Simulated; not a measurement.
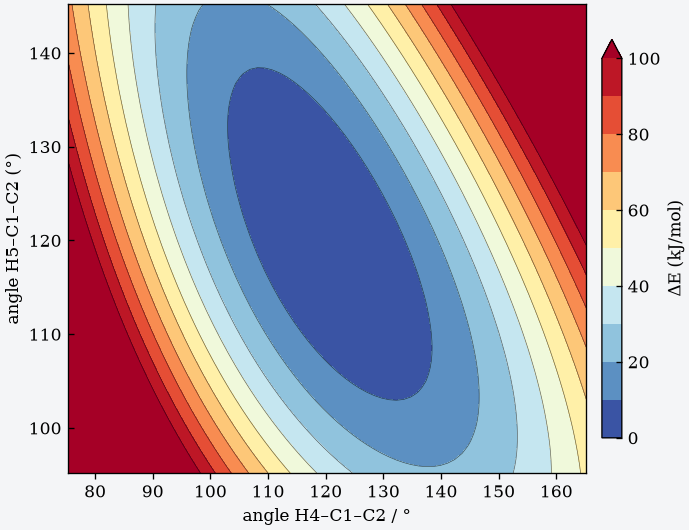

Energy landscape of C2H2F, SMILES C=[C+]F, charge +1. First axis: angle H4–C1–C2. Second axis: angle H5–C1–C2. Nothing is relaxed (all other coordinates rigid). The scan uses a 15 × 15 grid. All energies are given in kJ/mol relative to the relaxed molecule at the same level. The calculation used an electronic-structure code, RKS B3LYP-D4/def2-TZVP.

The picture shows filled contours, one colour for all values above the top of the scale. Between grid points the surface is interpolated. 

Q: Describe this landscape.

A: The lowest grid point is at angle H4–C1–C2 = 120.2°, angle H5–C1–C2 = 120.2°, 0 kJ/mol from the relaxed molecule at the same level. It is the only kind of minimum in the scanned range. The highest grid point, angle H4–C1–C2 = 165.2°, angle H5–C1–C2 = 145.2°, lies 227 kJ/mol above the lowest. Round the minimum the valley is strongly tilted: raising angle H4–C1–C2 shifts the best value of angle H5–C1–C2 downwards (coupling k₁₂/√(k₁₁k₂₂) about 0.7).

Each point was launched as `dft run input.yaml --threads 1 --pin off --max-ram 2560MiB --backend cpu --events-out ev --progress --plain --runs-dir out`. Time for the 225 points that were run: 4.7 min on 1 thread of Intel(R) Xeon(R) Platinum 8488C (Sapphire Rapids), on a shared host.
